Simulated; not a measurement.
# The band structure of 1T-CaI₂ monolayer in an electric field

1T-CaI₂ monolayer, with a = 4.493 Å in the plane. An r²SCAN calculation by the program (a plane-wave cutoff of 500 eV and 12 × 12 × 1 k-points). The field stands at right angles to the layer. Each panel has its zero at its own valence-band top.

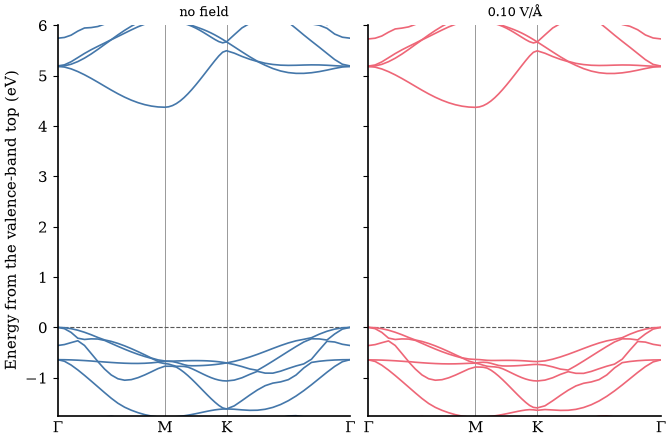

| field | gap on the path (eV) | smallest vertical gap (eV) | valence top | conduction bottom |
| --- | --- | --- | --- | --- |
| no field | 4.37 | 4.94 | Γ | M |
| 0.10 V/Å | 4.37 | 4.93 | Γ | M |

The gap on this path changes by less than 0.01 eV. Spin–orbit coupling is left out.

Measured cost of the runs behind these results (r2SCAN-D4, CaI2, 3 atoms, k-mesh 12×12×1, cutoff 500 eV), all on 4 threads of Intel Xeon Platinum 8488C (Sapphire Rapids), shared host:

| run | wall time |
| --- | --- |
| SCF, bands and DOS | 18 s |
| SCF and bands | 14 s |
